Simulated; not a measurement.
# Simulated STM of 1T-PtS2, 3 layers, AA

Wanted: filled- and empty-state images of 1T-PtS2, 3 layers, AA.

Program: an electronic-structure code. Level of theory: plane-wave DFT, r2SCAN-D4, built-in PAW, in the first sound run; inputs show where later runs differ. Results are calculated unless marked as measured.

## (1) Set-up

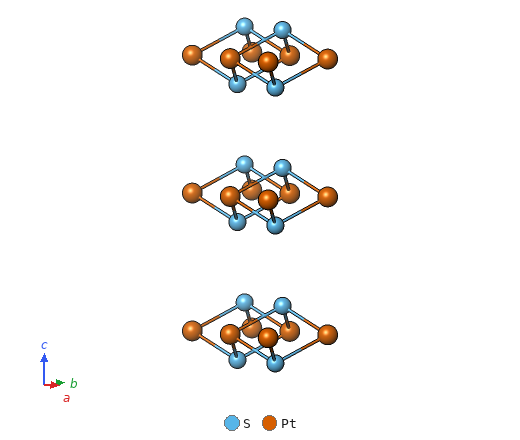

The starting structure, seen from the side, with the c axis up (sulfur blue, platinum orange). 2×1×1 cells are drawn. Some periodic images of atoms are drawn too.

The cell holds 9 atoms: 6 S and 3 Pt. Its edges and angles: a = 3.570 Å, b = 3.570 Å, c = 55.042 Å, α = 90.0°, β = 90.0°, γ = 120.0°. Vacuum lies along c.

## (2) Relaxing the slab

The starting cell is a guess, so the in-plane lattice and the atoms are relaxed first, with the slab cut off from its images along the normal.

input.yaml reads:

```yaml
crystal:
  lattice:
    - [3.57, 0.0, 0.0]
    - [-1.785, 3.0917106915, 0.0]
    - [0.0, 0.0, 55.0422591826]
  atoms:
    - { symbol: S, position: [0.6666666667, 0.3333333333, 0.390608967] }
    - { symbol: Pt, position: [0.0, 0.0, 0.4089047858] }
    - { symbol: S, position: [0.3333333333, 0.6666666667, 0.4272006045] }
    - { symbol: S, position: [0.6666666667, 0.3333333333, 0.4817041813] }
    - { symbol: Pt, position: [0.0, 0.0, 0.5] }
    - { symbol: S, position: [0.3333333333, 0.6666666667, 0.5182958187] }
    - { symbol: S, position: [0.6666666667, 0.3333333333, 0.5727993955] }
    - { symbol: Pt, position: [0.0, 0.0, 0.5910952142] }
    - { symbol: S, position: [0.3333333333, 0.6666666667, 0.609391033] }
  periodic: [true, true, false]
kpoints:
  mp_grid: { grid: [9, 9, 1] }
hamiltonian:
  xc: r2scan
  dispersion: d4
scf:
  occupations: { method: fermi_dirac, width: 0.05 }
  convergence: { dr2_threshold: 1.0e-09 }
relax:
  f_tol: 0.015
  max_steps: 90
  cell: {}
output:
  write_potential: true
  write_density: true
  volumetric_format: npy
```

Run with:

```bash
dft run input.yaml --threads 4 --pin off --max-ram 6144MiB --backend cpu --events-out ev --progress --plain --runs-dir out
```

Numbers of over 12 decimals in the logs are rounded to 6 here.

Log:

```text
Warning: relax.cell: scf.convergence.dr2_threshold = 1e-9 eV is looser than the 1.85238092456e-10 eV advised for a relaxation that steers and ends on the stress (1e-10 eV for each atom of the cell: 9, times the square of relax.cell.stress_2d_tol = 0.05 N/m over 22.0 Å (the atoms' height at the walk's start and 5 Å past either face), 2.268e-2 GPa, over a crystal's default 0.05). What an SCF threshold leaves in a stress goes as its square root, and in the free energy as the threshold itself, and one threshold admits the most on a small cell: [figures from the program's tests cut] Set scf.convergence.dr2_threshold to 1.85238092456e-10 eV or tighter. [rest of the remark cut]
Engine: dft, aarch64-unknown-linux-gnu
Pseudopotentials: kind: paw
Pseudopotential: S, paw, valence charge 6, recommended cutoff 500 eV (meta_gga), S.paw
Pseudopotential: Pt, paw, valence charge 18, recommended cutoff 500 eV (meta_gga), Pt.paw
Functional definition: r2SCAN
  parameter k0 = 0.174
  parameter k1 = 0.065
  parameter a1 = 4.9479
  exchange = r2scan_x(k0 = k0, k1 = k1, a1 = a1)
  correlation = r2scan_c
Crystal: 9 atoms, lattice volume = 607.524 Å³
Basis set: ecut = 500 eV, 15597 PW (Γ), exchange–correlation on 108×108×1620 points (64 copies of the dense FFT grid, shifted against one another)
Bands: 54, of which v1, the nominal top of the filled ones, is band 45 counted from 1 (44 counted from 0)
Symmetry: 12 space group operations
Space group: P-3m1 (ITA 164), of the structure as read, at distance tolerance 8.5e-5 Å
k-points: 12 of 81
Non-local potential: S, projectors of the file, l = 0: 2, l = 1: 2, l = 2: 2
Non-local potential: Pt, projectors of the file, l = 0: 3, l = 1: 2, l = 2: 2, l = 3: 1
PAW form: soft (Blöchl's): semilocal exchange-correlation on the pseudo side does not see the compensation charge
PAW frozen core: S, regenerated for the run's functional (the file was generated under x = pbe(κ = 0.804, μ = 0.219515), c = pbe(β = 0.066725))
PAW frozen core: Pt, regenerated for the run's functional (the file was generated under x = pbe(κ = 0.804, μ = 0.219515), c = pbe(β = 0.066725))
PAW one-centre angular grid: S, 302 points (default); XC on 160 Gauss nodes
PAW one-centre angular grid: Pt, 590 points (default); XC on 160 Gauss nodes
Initial density: superposition of atomic densities (neutral atoms: chi_scale 0, normalization atom), corrected by the library's trained network
Initial wavefunctions: pseudopotential atomic-orbital guess
Functional: x = r2scan, c = r2scan; τ floored in thin density (d = 2e-4 eV/Å³)
SCF iter   1: F=—  HF=-43048.402179 eV  |F-HF|=—  |Δ(HF+E_count)|=         —  Δρ=5.17e-3  dr2=2.12e-1  dr2_τ=3.05e-1  ethr=1.77e-3  ⟨swp⟩=20.2  Hψ=5274  notcnv=0
preconditioner: auto → Resta (q_TF=auto, 1.985 Å⁻¹)  ε∞=2.5  [insulator: Δε(μ)=1.313 eV  Ē_g=9.886 eV  σ=0.050 eV  W_gap=1.00  n_scr=34 (ndim 8)  ℏωp=12.2 eV  f_vac=0.718  D(μ)=0.00/eV (n_scr^D=0)  ε∞_Penn≈2.5  vacuum switching on, ρ_ref=7.1e-3 e/Å³]
SCF iter   2: F=—  HF=-43048.507660 eV  |F-HF|=—  |Δ(HF+E_count)|=   1.05e-1  Δρ=3.47e-3  dr2=5.94e-2  dr2_τ=1.90e-2  ethr=2.35e-4  ⟨swp⟩=4.3  Hψ=1747  notcnv=0  defer=24
SCF iter   3: F=—  HF=-43048.500603 eV  |F-HF|=—  |Δ(HF+E_count)|=   7.06e-3  Δρ=1.73e-3  dr2=5.77e-3  dr2_τ=3.58e-4  ethr=6.60e-5  ⟨swp⟩=2.5  Hψ=1193  notcnv=0  defer=24
SCF iter   4: F=—  HF=-43048.503638 eV  |F-HF|=—  |Δ(HF+E_count)|=   3.04e-3  Δρ=2.00e-4  dr2=1.33e-3  dr2_τ=4.49e-5  ethr=6.42e-6  ⟨swp⟩=3.5  Hψ=1643  notcnv=0  defer=24
SCF iter   5: F=—  HF=-43048.503587 eV  |F-HF|=—  |Δ(HF+E_count)|=   5.05e-5  Δρ=1.20e-4  dr2=4.31e-4  dr2_τ=1.17e-5  ethr=1.47e-6  ⟨swp⟩=2.8  Hψ=1135  notcnv=0  defer=24
SCF iter   6: F=—  HF=-43048.503583 eV  |F-HF|=—  |Δ(HF+E_count)|=   4.75e-6  Δρ=4.94e-5  dr2=6.21e-5  dr2_τ=5.39e-7  ethr=4.79e-7  ⟨swp⟩=2.6  Hψ=970  notcnv=0  defer=24
SCF iter   7: F=—  HF=-43048.503601 eV  |F-HF|=—  |Δ(HF+E_count)|=   1.84e-5  Δρ=1.19e-5  dr2=1.36e-6  dr2_τ=1.28e-7  ethr=6.91e-8  ⟨swp⟩=3.1  Hψ=1241  notcnv=0  defer=24
SCF iter   8: F=—  HF=-43048.504009 eV  |F-HF|=—  |Δ(HF+E_count)|=   4.08e-4  Δρ=7.09e-6  dr2=4.98e-7  dr2_τ=5.83e-8  ethr=1.51e-9  ⟨swp⟩=3.4  Hψ=1644  notcnv=0  defer=24
SCF iter   9: F=—  HF=-43048.504010 eV  |F-HF|=—  |Δ(HF+E_count)|=   4.08e-7  Δρ=4.12e-6  dr2=1.72e-7  dr2_τ=2.96e-8  ethr=5.53e-10  ⟨swp⟩=2.7  Hψ=1271  notcnv=0  defer=24
SCF iter  10: F=—  HF=-43048.504010 eV  |F-HF|=—  |Δ(HF+E_count)|=   3.73e-8  Δρ=1.22e-6  dr2=1.68e-8  dr2_τ=2.81e-10  ethr=1.91e-10  ⟨swp⟩=2.9  Hψ=1200  notcnv=0  defer=24
SCF iter  11: F=—  HF=-43048.504010 eV  |F-HF|=—  |Δ(HF+E_count)|=   1.30e-8  Δρ=3.00e-7  dr2=1.11e-9  dr2_τ=2.94e-11  ethr=1.86e-11  ⟨swp⟩=3.2  Hψ=1448  notcnv=0  defer=24
SCF iter  12: F=-43048.504010 eV  HF=-43048.504010 eV  |F-HF|=6.77e-10  |Δ(HF+E_count)|=   1.08e-9  Δρ=1.11e-7  dr2=1.14e-10  dr2_τ=1.36e-11  ethr=1.11e-12  ⟨swp⟩=12.2  Hψ=5465  notcnv=0
SCF 1 converged in 12 iterations: F = -43048.504010 eV  dr2 = 1.14e-10
  greatest PAW one-centre occupation: 1.000 electrons in one spin orbital (limit 2), on the Pt atom at site 4 (counted from 0), in its partial waves of l = 0
relax step   1: F+E_penalty+E_count = -43048.50400958 eV  Δ(F+E_penalty+E_count) = +0.000e0 eV  max|allowed force component| = 3.180e0 eV/Å  Δτ_max = 0.0000 Å  P = +27.802 N/m  Ω = 607.524 Å³  fix = [c, alpha, beta]  reactions: c +0.000 N/m  (12 SCF iters, accepted)
Crystal: 9 atoms, lattice volume = 609.862 Å³
Basis set: ecut = 500 eV, 15669 PW (Γ), exchange–correlation on 108×108×1620 points (64 copies of the dense FFT grid, shifted against one another)
Initial density: handed on by an earlier stage of this run
Initial wavefunctions: those handed on with the density
iter 1 solved again at ethr=2.80e-4 eV; its pass at ethr=3.10e-3 eV (dr2=2.52e-1 eV) is discarded
SCF iter   1: F=—  HF=-43050.332375 eV  |F-HF|=—  |Δ(HF+E_count)|=         —  Δρ=8.85e-3  dr2=2.64e-1  dr2_τ=7.74e-1  ethr=2.80e-4  ⟨swp⟩=3.2  Hψ=4478  notcnv=0
preconditioner: auto → Resta (q_TF=auto, 1.983 Å⁻¹)  ε∞=2.8  [insulator: Δε(μ)=0.978 eV  Ē_g=9.049 eV  σ=0.050 eV  W_gap=1.00  n_scr=34 (ndim 8)  ℏωp=12.2 eV  f_vac=0.712  D(μ)=0.00/eV (n_scr^D=0)  ε∞_Penn≈2.8  vacuum switching on, ρ_ref=5.9e-3 e/Å³]
SCF iter   2: F=—  HF=-43050.393073 eV  |F-HF|=—  |Δ(HF+E_count)|=   6.07e-2  Δρ=5.07e-3  dr2=1.36e-1  dr2_τ=1.22e-2  ethr=2.80e-4  ⟨swp⟩=5.3  Hψ=1315  notcnv=0
SCF iter   3: F=—  HF=-43050.397729 eV  |F-HF|=—  |Δ(HF+E_count)|=   4.66e-3  Δρ=2.66e-3  dr2=1.19e-1  dr2_τ=3.86e-3  ethr=1.52e-4  ⟨swp⟩=4.2  Hψ=1446  notcnv=0  defer=19
[...]
relax step   4: F+E_penalty+E_count = -43050.43717137 eV  Δ(F+E_penalty+E_count) = -3.727e-3 eV  max|allowed force component| = 4.314e-2 eV/Å  Δτ_max = 0.1132 Å  P = -0.437 N/m  Ω = 599.125 Å³  energy of the carried Pulay correction = +6.078e-4 eV  fix = [c, alpha, beta]  reactions: c -0.000 N/m  (13 SCF iters, accepted)
[...]
relax step   5: F+E_penalty+E_count = -43050.43752712 eV  Δ(F+E_penalty+E_count) = -3.557e-4 eV  max|allowed force component| = 1.504e-2 eV/Å  Δτ_max = 0.0094 Å  P = -0.095 N/m  Ω = 598.360 Å³  energy of the carried Pulay correction = +6.636e-4 eV  fix = [c, alpha, beta]  reactions: c -0.000 N/m  (10 SCF iters, accepted)
[...]
relax step   6: F+E_penalty+E_count = -43050.43756434 eV  Δ(F+E_penalty+E_count) = -3.723e-5 eV  max|allowed force component| = 8.108e-4 eV/Å  Δτ_max = 0.0023 Å  P = +0.002 N/m  Ω = 598.203 Å³  energy of the carried Pulay correction = +6.751e-4 eV  fix = [c, alpha, beta]  reactions: c +0.000 N/m  (9 SCF iters, accepted)
Initial wavefunctions: pseudopotential atomic-orbital guess (no wavefunctions were taken with the density)
iter 1 solved again at ethr=6.76e-8 eV; its pass at ethr=3.10e-3 eV (dr2=6.08e-5 eV) is discarded
SCF iter   1: F=—  HF=-43050.436595 eV  |F-HF|=—  |Δ(HF+E_count)|=         —  Δρ=1.42e-5  dr2=1.43e-7  dr2_τ=1.61e-6  ethr=6.76e-8  ⟨swp⟩=6.2  Hψ=8032  notcnv=0
preconditioner: auto → Resta (q_TF=auto, 1.990 Å⁻¹)  ε∞=2.9  [insulator: Δε(μ)=1.269 eV  Ē_g=9.050 eV  σ=0.050 eV  W_gap=1.00  n_scr=34 (ndim 8)  ℏωp=12.3 eV  f_vac=0.703  D(μ)=0.00/eV (n_scr^D=0)  ε∞_Penn≈2.9  vacuum switching on, ρ_ref=5.9e-3 e/Å³]
SCF iter   2: F=—  HF=-43050.436978 eV  |F-HF|=—  |Δ(HF+E_count)|=   3.83e-4  Δρ=7.08e-6  dr2=3.34e-8  dr2_τ=4.42e-8  ethr=1.59e-10  ⟨swp⟩=4.3  Hψ=2106  notcnv=0
SCF iter   3: F=—  HF=-43050.436978 eV  |F-HF|=—  |Δ(HF+E_count)|=   8.93e-8  Δρ=7.40e-7  dr2=1.80e-9  dr2_τ=1.30e-9  ethr=3.71e-11  ⟨swp⟩=2.9  Hψ=1391  notcnv=0
iter 4 met the thresholds in force, and the SCF goes on: an eigenvalue changes by 4.24 meV, over its tolerance of 1.14 meV (output.eigenvalues, Limitations)
SCF iter   4: F=-43050.436978 eV  HF=-43050.436978 eV  |F-HF|=2.33e-10  |Δ(HF+E_count)|=   1.32e-9  Δρ=2.69e-7  dr2=4.37e-10  dr2_τ=1.09e-10  ethr=1.11e-12  ⟨swp⟩=20.2  Hψ=6035  notcnv=0
iter 5 met the thresholds in force, and the SCF goes on: an eigenvalue changes by 3.54 meV, over its tolerance of 1.03 meV (output.eigenvalues, Limitations)
SCF iter   5: F=-43050.436978 eV  HF=-43050.436978 eV  |F-HF|=3.93e-10  |Δ(HF+E_count)|=  8.00e-11  Δρ=1.23e-7  dr2=3.90e-11  dr2_τ=1.37e-11  ethr=1.00e-12  ⟨swp⟩=7.7  Hψ=4286  notcnv=0
Mixer restart at iter 5: flushing history
SCF iter   6: F=-43050.436978 eV  HF=-43050.436978 eV  |F-HF|=2.04e-10  |Δ(HF+E_count)|=  2.11e-10  Δρ=1.14e-7  dr2=4.35e-10  dr2_τ=9.87e-12  ethr=1.00e-12  ⟨swp⟩=10.0  Hψ=4606  notcnv=0
SCF 7 converged in 6 iterations: F = -43050.436978 eV  dr2 = 4.35e-10
relax step   7: F+E_penalty+E_count = -43050.43697817 eV  Δ(F+E_penalty+E_count) = +5.862e-4 eV  max|allowed force component| = 8.709e-4 eV/Å  Δτ_max = 0.0000 Å  P = -0.008 N/m  Ω = 598.203 Å³  fix = [c, alpha, beta]  reactions: c -0.000 N/m  stress off target by 7.96e-3 N/m on what of the cell is left free  SCF on the basis re-selected at this cell (its energy is not comparable with the rows above)  (6 SCF iters)
basis re-selected at this cell: Δ(F+E_penalty+E_count) = +5.862e-4 eV, ΔP = -0.010 N/m vs the last step (what re-selecting the basis moved, of the pressure what is left beyond the Pulay correction that the steps carried, after the strain that the cell walked since its last selection, with what the two solves' SCF thresholds leave and, on support functions, any second-order correction that the steps lacked; it is no m [...]
WARN: The output density's exchange-correlation potential varies sharply where the density is thin. Do not read a vacuum level from v_tot or v_xc, or from such a field of the output density. On a cell that repeats whose density bears no net charge and no dipole along the vacuum's axis use v_es (v_loc + v_h of the components); under efield.dipole_correction with no amplitude use v_es + v_field, which holds any externa [...]
SCF converged after 6 iterations
an eigenvalue changed by more than its tolerance at an iteration that met the thresholds in force, so the SCF went on 2 times, its first undamped step at iteration 5: the last check found none over its tolerance
Free energy (F): -43050.436978 eV
Harris-Foulkes:  -43050.436978 eV  (|F-HF|=2.04e-10)
Internal energy: -43050.436977 eV  (E = F + TS)
E sigma→0 (E₀):  -43050.436978 eV
Entropy (-TS):   -0.000001 eV (-0.000 meV/atom)
Fermi energy:    -5.393296 eV
--- Per-component energies (eV) ---
  E_band       = -2507.325755
  E_kinetic    = 2548.392571
  E_local      = -597949.022178  (includes V_loc(G=0)·N_el)
  E_nonlocal   = 769.966231
  E_hartree    = 297265.633668
  E_xc         = -1299.973784
  E_vxc        = -1579.379234  (∫ρ·V_xc dr)
  E_paw        = -32093.691945  (= ΣΔE_a)
  E_vpaw       = -920.316282  (= ΣTr[D̂ρ^β])
  E_aug_tail   = 0.000472  (compensation charges beyond the density's cutoff)
  E_vtau       = 91.756410  (kinetic-family band-sum trace: ∫τ·v_τ [+ j·A + Jᵃ·Aᵃ] dr)
  E_ewald      = 287710.814364
  E_disp       = -1.203293  (pairwise vdW)
  E_core_change = -1.353084  (= ΣΔE_core)
  E_smearing   = -0.000001  (= −TS)
  E_closure    = -0.000000  (closes the sum)
  Σ components = -43050.436978   (vs F -43050.436978, Δ=0.00e0)
--- Forces (eV/Å), atoms counted from 1 ---
  atom   1  S      0.00000000     0.00000000    -0.00087091
  atom   2  Pt    -0.00000000    -0.00000000    -0.00014694
  atom   3  S     -0.00000000    -0.00000000     0.00063095
  atom   4  S      0.00000000     0.00000000    -0.00059490
  atom   5  Pt     0.00000000     0.00000000     0.00000000
  atom   6  S     -0.00000000    -0.00000000     0.00059490
  atom   7  S      0.00000000     0.00000000    -0.00063095
  atom   8  Pt     0.00000000     0.00000000     0.00014694
  atom   9  S     -0.00000000    -0.00000000     0.00087091
  max |Σ_I F_I| component: 9.25e-18 eV/Å
--- 2D stress c σ (N/m, compression-positive) ---
       -0.007964       0.000000       0.000000
        0.000000      -0.007964      -0.000000
        0.000000      -0.000000      -0.000000
  P = ½ c Tr σ = -0.0080 N/m
--- Band table (eV; the first three rows and the last of 12) ---
  k-point 0: bands = [... 41 lower, -6.8939, -6.8939, -6.6923, -6.1948, -3.3667, -3.3667, -3.1897, -3.1897, ... 5 higher]
  k-point 1: bands = [... 41 lower, -6.8286, -6.8130, -6.1426, -6.0143, -3.9765, -3.8601, -3.7391, -3.5868, ... 5 higher]
  k-point 2: bands = [... 41 lower, -6.9219, -6.9140, -6.5720, -6.1736, -4.7457, -4.5106, -4.1655, -3.8495, ... 5 higher]
  k-point 11: bands = [... 41 lower, -7.4809, -7.4809, -7.3206, -7.3206, -4.6295, -4.6295, -4.2252, -4.2252, ... 5 higher]
  the weakly bound empty levels are not read free of the cell's end (no_gap_told)
--- Relaxed structure (6 steps of the walk, 6 accepted, 1 SCFs on fresh bases) ---
  F+E_penalty+E_count = -43050.43697817 eV   max|allowed force component| = 8.709e-4 eV/Å   (the final SCF, on the basis selected at the relaxed cell)
  cell:  # Å, volume = 598.2028 Å³
    - [3.542508, 0.0, 0]
    - [-1.771254, 3.067902, 0]
    - [0, 0, 55.0422591826]
  atoms:
    - { symbol: S, position: [0.666667, 0.333333, 0.382550] }
    - { symbol: Pt, position: [0, 0, 0.405102] }
    - { symbol: S, position: [0.333333, 0.666667, 0.427353] }
    - { symbol: S, position: [0.666667, 0.333333, 0.477652] }
    - { symbol: Pt, position: [0, 0, 0.500000] }
    - { symbol: S, position: [0.333333, 0.666667, 0.522348] }
    - { symbol: S, position: [0.666667, 0.333333, 0.572647] }
    - { symbol: Pt, position: [0, 0, 0.594898] }
    - { symbol: S, position: [0.333333, 0.666667, 0.617450] }
```

The job ended after 2.3 min (4 threads of Arm Neoverse V1, shared host; peak memory 2.4 GiB).

Relaxation path:

| step | energy less that of the first step (eV) | largest force component (eV/Å) | volume (Å³) |
| --- | --- | --- | --- |
| 1 | 0.0000 | 3.1800 | 607.52 |
| 2 | -1.8889 | 0.3499 | 609.86 |
| 3 | -1.9294 | 0.0459 | 599.64 |
| 4 | -1.9332 | 0.0431 | 599.13 |
| 5 | -1.9335 | 0.0150 | 598.36 |
| 6 | -1.9336 | 0.0008 | 598.20 |
| 7* | -1.9330 | 0.0009 | 598.20 |

Relaxation steps marked * repeat the geometry before them on a plane-wave basis chosen anew for their cell, so energy and pressure can jump there.

Forces are held to the 12 operations that the run works with; a distortion that breaks them can't arise in this run.

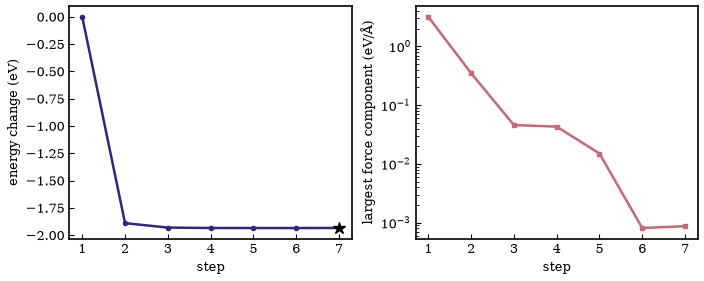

Energy and largest force along the relaxation. Stars mark steps on a basis chosen anew.

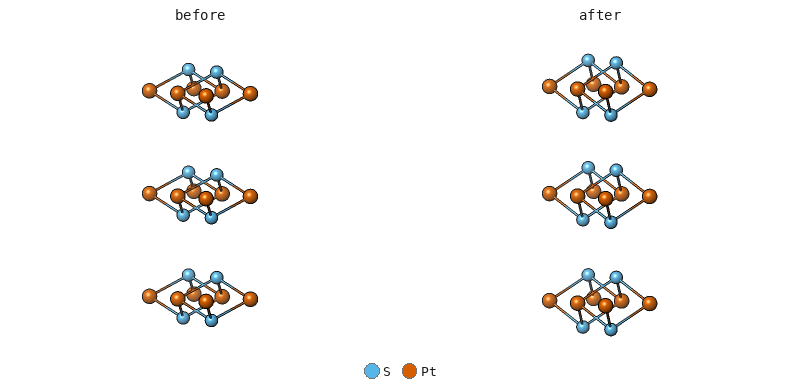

Before and after, at one scale.

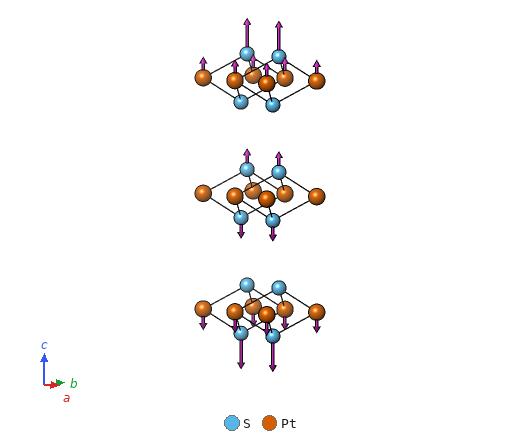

Displacements in the relaxation, exaggerated, measured against the changing cell; the longest in the cell stands for 0.44 Å. 2×1×1 cells are drawn. Some periodic images of atoms are drawn too.

| cell as run | before | after | change |
| --- | --- | --- | --- |
| a (Å) | 3.570 | 3.543 | -0.8 % |
| b (Å) | 3.570 | 3.543 | -0.8 % |

The atoms that moved most (Å, along periodic axes as changes of fractional coordinates times the final cell, across vacuum about the mean position):

```csv
atom,dx,dy,dz,length
S1,0.000,0.000,-0.444,0.444
S9,0.000,0.000,0.444,0.444
S4,0.000,0.000,-0.223,0.223
S6,0.000,0.000,0.223,0.223
Pt8,0.000,0.000,0.209,0.209
Pt2,0.000,0.000,-0.209,0.209
S7,0.000,0.000,-0.008,0.008
S3,0.000,0.000,0.008,0.008
```

The lattice constant a goes from 3.570 to 3.543 Å.

(Continued in part 2 of 3.)

[Logs are printed without paths, hosts, clocks, repeated set-up lines and the standing remarks that a program may print on its own settings, such as how far it seeks lower states.]

[Hosts, paths, dates, database ids (printed as entryN), source tags and the programs' standing remarks are cut or masked in the printed files.]
